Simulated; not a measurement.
# CH5AlO2 (SMILES [CH3][Al]([OH])[OH]): what the fields show

Input file:

```
crystal:
  periodic: [false, false, false]
  atoms:
    - {symbol: C, position_ang: [-0.648072, -0.627006, -1.160234]}
    - {symbol: Al, position_ang: [0.390807, -0.124878, 0.391341]}
    - {symbol: O, position_ang: [0.116973, 1.402060, 1.099893]}
    - {symbol: O, position_ang: [1.535125, -1.236541, 0.993518]}
    - {symbol: H, position_ang: [-0.023407, -1.112853, -1.927504]}
    - {symbol: H, position_ang: [-1.151169, 0.237844, -1.620313]}
    - {symbol: H, position_ang: [2.116327, -1.155139, 1.752232]}
    - {symbol: H, position_ang: [0.534656, 1.790718, 1.871133]}
    - {symbol: H, position_ang: [-1.430830, -1.355055, -0.885846]}
basis:
  gaussian:
    orbitals: def2-TZVPD
hamiltonian:
  xc: {name: PBE0}
output:
  forces: true
  orbitals: {seedname: orbitals}
```

Run with:

```sh
dft run input.yaml --threads 2 --pin off --max-ram 4350MiB --events-out events.jsonl --progress --plain --runs-dir runs
```

Geometry: r2SCAN-D4/def2-SVP.

Method: isolated molecule in a Gaussian basis; Kohn-Sham density functional theory, functional PBE0.

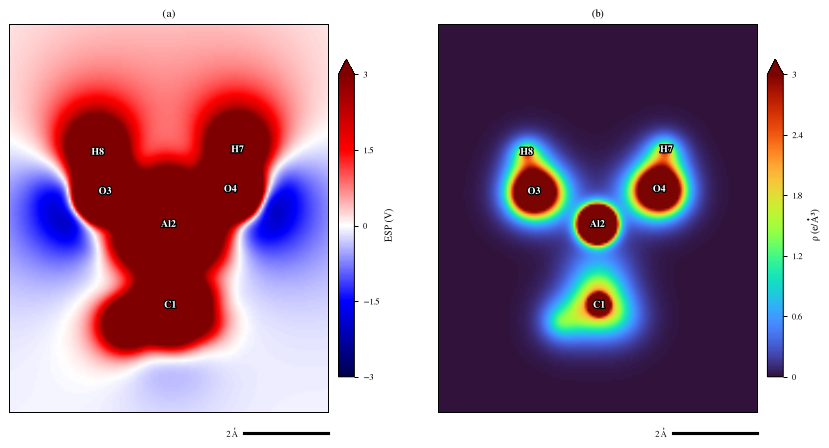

Figure 1. (a) molecular electrostatic potential; (b) electron density on the plane of atoms C1, Al2 and O4.

Interpret the plot.

Answer. Atoms in the plane: C, Al, O and H. Al–O (1.71 Å): the density is about 0.88 e/Å³ at the midpoint. C–Al (1.93 Å): the density is about 0.74 e/Å³ at the midpoint. O–H (0.96 Å): the density is about 3.7 e/Å³ at the midpoint. In this plane, outside the dense part of the molecule, the potential is most negative (−2.0 V) near O4.

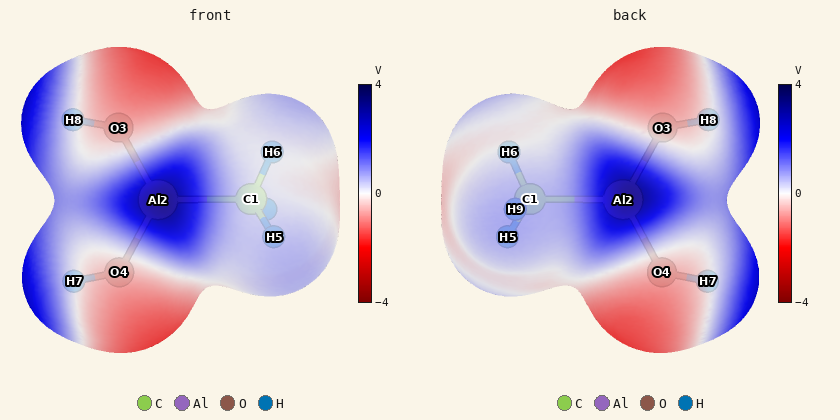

Figure 2. The molecular electrostatic potential painted on the density surface at 0.002 e/bohr³, seen from the front and from behind; red is negative and blue positive.

Describe the electrostatic potential map.

Answer. The most negative region (about −1.5 V) lies over O3 and O4, the most positive (about +3.2 V) over Al2.

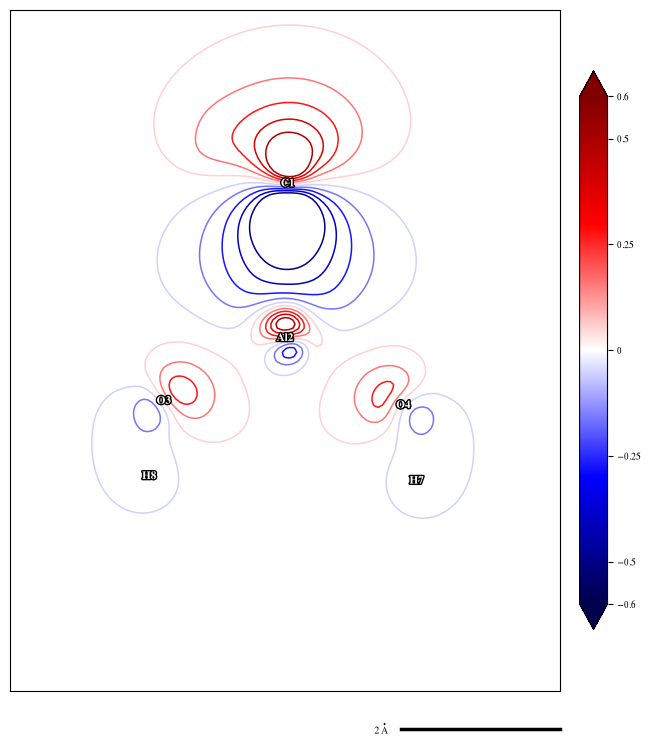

Figure 3. The HOMO on the plane of atoms C1, Al2 and O3 (values in Å⁻³ᐟ²; the overall sign is arbitrary).

Describe this orbital and give its energy.

Answer. It lies mainly on C1 (about 55 %) and Al2 (about 25 %). Its energy is −8.68 eV.

Timing: the run behind this (9 atoms in its input) needed 5.4 s (wall time) on 2 threads of Arm Neoverse V1. The host was shared with other jobs. The program was a development build.
